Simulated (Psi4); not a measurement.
## Run report: GaH2Cl, excited-state calculation

System: GaH2Cl.
Method: TDDFT (PBE)/def2-TZVP, RKS (Psi4 1.11).

The geometry comes from this level: GFN2-xTB.

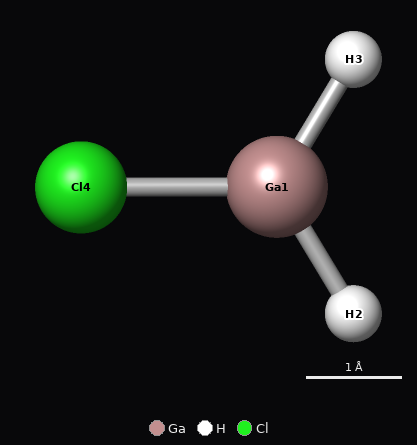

**Figure 1.** The input geometry (ball-and-stick view, seen on its broad side; atoms are numbered from 1 in the order of the input). Sticks mark near contacts. Bond lengths as drawn: Cl–Ga 2.07 Å and Ga–H 1.56 Å.

Input file (clgah2.py)
```python
import psi4

psi4.set_memory(1600000000)
psi4.set_num_threads(1)
psi4.core.set_output_file('clgah2.out', False)

geom = psi4.geometry("""
Ga     0.057870     0.096670    -0.000620
H      1.622030     0.103190     0.012100
H     -0.675260     1.478330    -0.019590
Cl    -1.004640    -1.678190     0.008110
symmetry c1
""")

psi4.set_options({
    'basis': 'def2-TZVP',
    'puream': True,
    'scf_type': 'df',
    'dft_radial_points': 99,
    'dft_spherical_points': 590,
    'df_basis_scf': 'cc-pvtz-jkfit',
    'save_jk': True,
})

from psi4.driver.procrouting.response.scf_response import tdscf_excitations
e_tot, wfn = psi4.energy("PBE", return_wfn=True)
states = tdscf_excitations(wfn, states=4, tda=False)
for k, s in enumerate(states, 1):
    print(f"root {k}: {s['EXCITATION ENERGY'] * 27.211386:.4f} eV  f = {s['OSCILLATOR STRENGTH (LEN)']:.4f}  {s['SYMMETRY']}")
print(f'total energy {e_tot:.8f} hartree = {e_tot * 27.211386:.5f} eV')
```

Machine: 1 thread of AMD EPYC (Zen 5), 16 GiB of memory available, shared host.

Command:
```bash
python clgah2.py
```

What the program printed
```
=> Loading Basis Set <=

    Name: DEF2-TZVP
    Role: ORBITAL
    Keyword: BASIS

         ---------------------------------------------------------
                                   SCF
                              RKS Reference
                        1 Threads,   1525 MiB Core
         ---------------------------------------------------------

  ==> Geometry <==

    Molecular point group: c1
    Full point group: C1

    Geometry (in Angstrom), charge = 0, multiplicity = 1:

       Center              X                  Y                   Z               Mass
    ------------   -----------------  -----------------  -----------------  -----------------
         GA           0.342906209812     0.572804566553    -0.002822953094    68.925573500000
         H            1.907066209812     0.579324566553     0.009897046906     1.007825032230
         H           -0.390223790188     1.954464566553    -0.021792953094     1.007825032230
         CL          -0.719603790188    -1.202055433447     0.005907046906    34.968852682000

  Running in c1 symmetry.

  Rotational constants: A =      4.66605  B =      0.16248  C =      0.15701 [cm^-1]
  Rotational constants: A = 139884.56501  B =   4871.05080  C =   4707.13913 [MHz]
  Nuclear repulsion =  161.654819516403620

  Charge       = 0
  Multiplicity = 1
  Electrons    = 50
  Nalpha       = 25
  Nbeta        = 25

  ==> Algorithm <==

  SCF Algorithm Type is DF.
  DIIS enabled.
  MOM disabled.
  Fractional occupation disabled.
  Guess Type is SAD.
  Energy threshold   = 1.00e-06
  Density threshold  = 1.00e-06
  Integral threshold = 1.00e-12

  ==> Primary Basis <==

  Basis Set: DEF2-TZVP
    Blend: DEF2-TZVP
    Number of shells: 37
    Number of basis functions: 97
    Number of Cartesian functions: 109
    Spherical Harmonics?: true
    Max angular momentum: 3

  ==> DFT Potential <==

   => LibXC <=

    Version 7.1.2

   => Composite Functional: PBE <=

    PBE GGA Exchange-Correlation Functional

    Deriv               =              1
    GGA                 =           TRUE
    Meta                =          FALSE

    Exchange Hybrid     =          FALSE
    MP2 Hybrid          =          FALSE

   => Exchange Functionals <=

    1.0000     XC_GGA_X_PBE

   => Correlation Functionals <=

    1.0000     XC_GGA_C_PBE

   => LibXC Density Thresholds  <==

    XC_GGA_C_PBE:  1.00E-12
    XC_GGA_X_PBE:  1.00E-15

   => Molecular Quadrature <=

    Radial Scheme          =       TREUTLER
    Pruning Scheme         =           NONE
    Nuclear Scheme         =       TREUTLER

    Blocking Scheme        =         OCTREE
    BS radius alpha        =              1
    Pruning alpha          =              1
    Radial Points          =             99
    Spherical Points       =            590
    Total Points           =         221757
    Total Blocks           =           1673
    Max Points             =            256
    Max Functions          =             96
    Weights Tolerance      =       1.00E-15

   => Loading Basis Set <=

    Name: CC-PVTZ-JKFIT
    Role: JKFIT
    Keyword: DF_BASIS_SCF

  ==> Integral Setup <==

  DFHelper Memory: AOs need 0.030 GiB; user supplied 0.637 GiB.
  SCF_SUBTYPE=INCORE selected. In-core MEM_DF algorithm will be used.
  Using in-core AOs.

  ==> MemDFJK: Density-Fitted J/K Matrices <==

    J tasked:                   Yes
    K tasked:                    No
    wK tasked:                   No
    Memory [MiB]:               652
    Algorithm:                 Core
    Schwarz Cutoff:           1E-12
    Mask sparsity (%):       1.4454
    Fitting Condition:        1E-10

   => Auxiliary Basis Set <=

  Basis Set: CC-PVTZ-JKFIT
    Blend: CC-PVTZ-JKFIT
    Number of shells: 108
    Number of basis functions: 388
    Number of Cartesian functions: 484
    Spherical Harmonics?: true
    Max angular momentum: 4

  Cached 100.0% of DFT collocation blocks in 0.480 [GiB].

  Minimum eigenvalue in the overlap matrix is 7.1592734701E-03.
  Reciprocal condition number of the overlap matrix is 1.6323076861E-03.
    Using symmetric orthogonalization.

  ==> Pre-Iterations <==

  SCF Guess: Superposition of Atomic Densities via on-the-fly atomic UHF (no occupation information).

   -------------------------
    Irrep   Nso     Nmo
   -------------------------
     A         97      97
   -------------------------
    Total      97      97
   -------------------------

  ==> Iterations <==

                           Total Energy        Delta E     RMS |[F,P]|

   @DF-RKS iter SAD: -2382.83740083497014   -2.38284e+03   0.00000e+00
   @DF-RKS iter   1: -2383.32966456435770   -4.92264e-01   3.65427e-02 ADIIS/DIIS
   @DF-RKS iter   2: -2328.38642877250231    5.49432e+01   1.06340e-01 ADIIS
   @DF-RKS iter   3: -2383.09880524963000   -5.47124e+01   4.47808e-02 ADIIS/DIIS
   @DF-RKS iter   4: -2385.80418413627785   -2.70538e+00   2.41478e-03 ADIIS/DIIS
   @DF-RKS iter   5: -2385.80358981822747    5.94318e-04   1.40500e-03 ADIIS/DIIS
   @DF-RKS iter   6: -2385.81499164780416   -1.14018e-02   4.84413e-04 ADIIS/DIIS
   @DF-RKS iter   7: -2385.81574274400873   -7.51096e-04   1.36253e-04 ADIIS/DIIS
   @DF-RKS iter   8: -2385.81578546200944   -4.27180e-05   4.62367e-05 DIIS
   @DF-RKS iter   9: -2385.81579062519950   -5.16319e-06   3.32060e-06 DIIS
   @DF-RKS iter  10: -2385.81579064303423   -1.78347e-08   7.43304e-07 DIIS
  Energy and wave function converged.

  ==> Post-Iterations <==

   Electrons on quadrature grid:
      Ntotal   =   49.9999996791 ; deviation = -3.209e-07

    Orbital Energies [Eh]
    ---------------------

    Doubly Occupied:

       1A   -370.958889     2A   -100.653480     3A    -45.357256
       4A    -40.202299     5A    -40.197988     6A    -40.197301
       7A     -9.169101     8A     -6.988767     9A     -6.984788
      10A     -6.982883    11A     -5.292568    12A     -3.625815
      13A     -3.615612    14A     -3.612347    15A     -0.782952
      16A     -0.756433    17A     -0.755579    18A     -0.752883
      19A     -0.751063    20A     -0.717561    21A     -0.427791
      22A     -0.323406    23A     -0.311943    24A     -0.301449
      25A     -0.260038

    Virtual:

      26A     -0.091827    27A     -0.029822    28A      0.032960
      29A      0.073775    30A      0.110221    31A      0.132090
      32A      0.145725    33A      0.154295    34A      0.163120
      35A      0.205595    36A      0.206636    37A      0.239153
      38A      0.241089    39A      0.329898    40A      0.331647
      41A      0.385071    42A      0.385443    43A      0.403563
      44A      0.458816    45A      0.464342    46A      0.486766
      47A      0.495499    48A      0.540698    49A      0.731279
      50A      0.778081    51A      0.825297    52A      0.828339
      53A      0.841556    54A      0.888370    55A      0.891050
      56A      0.972474    57A      0.981827    58A      1.016223
      59A      1.043174    60A      1.081837    61A      1.119597
      62A      1.614268    63A      1.675332    64A      1.711625
      65A      1.718363    66A      1.771806    67A      1.773753
      68A      1.775324    69A      1.831844    70A      1.890564
      71A      2.002565    72A      2.004177    73A      2.013402
      74A      2.037503    75A      2.075249    76A      2.104040
      77A      2.123891    78A      2.162440    79A      2.177594
      80A      2.189574    81A      2.205509    82A      2.239801
      83A      2.274767    84A      2.315647    85A      2.379792
      86A      2.515256    87A      2.576903    88A      2.744790
      89A      2.854796    90A      3.093465    91A      3.395960
      92A      3.811961    93A      5.102420    94A     10.537834
      95A     10.558230    96A     10.887696    97A     24.624180

    Final Occupation by Irrep:
              A
    DOCC [    25 ]
    NA   [    25 ]
    NB   [    25 ]

  @DF-RKS Final Energy: -2385.81579064303423

   => Energetics <=

    Nuclear Repulsion Energy =            161.6548195164036201
    One-Electron Energy =               -3642.3296672234278049
    Two-Electron Energy =                1198.4124289128619694
    DFT Exchange-Correlation Energy =    -103.5533718488724588
    Empirical Dispersion Energy =           0.0000000000000000
    VV10 Nonlocal Energy =                  0.0000000000000000
    Total Energy =                      -2385.8157906430342337

Computation Completed

Properties will be evaluated at   0.000000,   0.000000,   0.000000 [a0]

Properties computed using the SCF density matrix

 Multipole Moments:

 ------------------------------------------------------------------------------------
     Multipole            Electronic (a.u.)      Nuclear  (a.u.)        Total (a.u.)
 ------------------------------------------------------------------------------------

 L = 1.  Multiply by 2.5417464519 to convert [e a0] to [Debye]
 Dipole X            :          0.3645684           -0.1631391            0.2014292
 Dipole Y            :          0.6089990           -0.2725206            0.3364785
 Dipole Z            :         -0.0037858            0.0019131           -0.0018727
 Magnitude           :                                                    0.3921671

 ------------------------------------------------------------------------------------

	total time  =          4 seconds =       0.07 minutes

******************************************************************************************
**********                               WARNING                                **********
**********       The names of excited state variables changed between 1.5       **********
**********     and 1.6. For a quick solution, remove the symmetry specifier     **********
**********   from the variable name. For full details, see 'Notes on Psivars'   **********
**********                        in the documentation.                         **********
******************************************************************************************

         ---------------------------------------------------------
                         TDSCF excitation energies
         ---------------------------------------------------------

  ==> Options <==

     Residual threshold  : 1.0000e-04
     Initial guess       : denominators
     Reference           : RHF
     Solver type         : RPA (Hamiltonian)

  ==> Requested Excitations <==

      4 singlet states with A symmetry

  ==> Seeking the lowest 4 singlet states with A symmetry

                        Generalized Hamiltonian Solver

  ==> Options <==

    Max number of iterations        = 60
    Eigenvector tolerance           = 1.0000e-04
    Max number of expansion vectors = 800

  => Iterations <=
                              Max[D[value]]     Max[|R|]   # vectors
  HamiltonianSolver iter   1:   2.41082e-01  1.67988e-01     16
  HamiltonianSolver iter   2:   9.47754e-03  7.28675e-02     20
  HamiltonianSolver iter   3:   7.94664e-04  2.60843e-02     28
  HamiltonianSolver iter   4:   6.98449e-05  5.83190e-03     36
  HamiltonianSolver iter   5:   2.85955e-06  1.85264e-03     44
  HamiltonianSolver iter   6:   2.53910e-07  5.11464e-04     50
  HamiltonianSolver iter   7:   1.83925e-08  1.78703e-04     54
  HamiltonianSolver iter   8:   1.38911e-09  7.19167e-05     58      Converged

******************************************************************************************
**********                               WARNING                                **********
**********  Length-gauge rotatory strengths are **NOT** gauge-origin invariant  **********
******************************************************************************************

                                    Excitation Energy         Total Energy        Oscillator Strength             Rotatory Strength
     #   Sym: GS->ES (Trans)        au              eV              au          au (length)    au (velocity)    au (length)    au (velocity)
    ---- -------------------- --------------- --------------- --------------- --------------- --------------- --------------- ---------------
     1        A->A (1 A)       0.17197         4.67958        -2385.64382      0.0000          0.0000          0.0000          0.0000
     2        A->A (1 A)       0.22364         6.08549        -2385.59215      0.0000          0.0000          0.0000          0.0000
     3        A->A (1 A)       0.22677         6.17079        -2385.58902      0.0390          0.0359         -0.0000         -0.0000
     4        A->A (1 A)       0.23833         6.48538        -2385.57746      0.0126          0.0122          0.0000          0.0000

Contributing excitations and de-excitations
Only contributions with abs(coeff) > 1.00e-01 will be printed:

Excited State    1 (1 A):   0.17197 au   264.95 nm f = 0.0000
  Sums of squares: Xssq =  1.000371e+00; Yssq =  3.706710e-04; Xssq - Yssq =  1.000000e+00
     25a  ->  26a    -0.999006 (99.801%)

Excited State    2 (1 A):   0.22364 au   203.74 nm f = 0.0000
  Sums of squares: Xssq =  1.000305e+00; Yssq =  3.049027e-04; Xssq - Yssq =  1.000000e+00
     23a  ->  26a     0.998810 (99.762%)

Excited State    3 (1 A):   0.22677 au   200.92 nm f = 0.0390
  Sums of squares: Xssq =  1.003959e+00; Yssq =  3.959312e-03; Xssq - Yssq =  1.000000e+00
     22a  ->  27a    -0.168763 ( 2.848%)
     24a  ->  26a    -0.977888 (95.626%)

Excited State    4 (1 A):   0.23833 au   191.17 nm f = 0.0126
  Sums of squares: Xssq =  1.000912e+00; Yssq =  9.115286e-04; Xssq - Yssq =  1.000000e+00
     22a  ->  26a    -0.995661 (99.134%)

******************************************************************************************
**********                               WARNING                                **********
**********       The names of excited state variables changed between 1.5       **********
**********     and 1.6. For a quick solution, remove the symmetry specifier     **********
**********   from the variable name. For full details, see 'Notes on Psivars'   **********
**********                        in the documentation.                         **********
******************************************************************************************
```

Standard output
```
root 1: 4.6796 eV  f = 0.0000  A
root 2: 6.0855 eV  f = 0.0000  A
root 3: 6.1708 eV  f = 0.0390  A
root 4: 6.4854 eV  f = 0.0126  A
total energy -2385.81579064 hartree = -64921.35440 eV
```

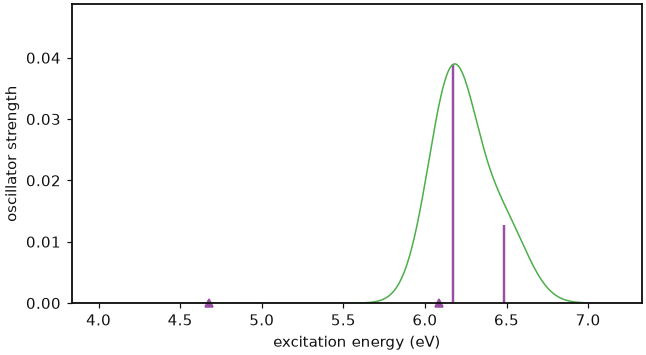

**Figure 2.** Computed excitations as sticks (degenerate states added up, dark ones marked on the axis), with a Gaussian envelope of 0.35 eV full width at half maximum, scaled to the tallest. Of the 4 states the lowest lies at 4.68 eV (f = 0.000); the strongest line is at 6.17 eV, or 201 nm (f = 0.039).

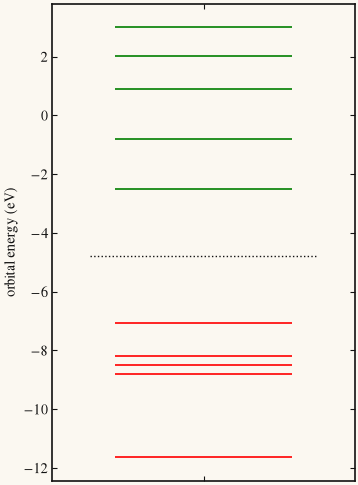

**Figure 3.** Orbital energies near the frontier; the dotted line parts filled from empty levels, and levels within 0.02 eV of each other stand side by side. Highest filled −7.08 eV, lowest empty −2.50 eV, 4.58 eV apart.

Key numbers

```csv
quantity,value
outcome,converged
total energy,−2385.815791 hartree
basis functions,97
HOMO,−7.08 eV
LUMO,−2.50 eV
dipole moment,1.00 D
lowest excitation,4.68 eV
wall time,21 s
peak memory,0.75 GiB
```
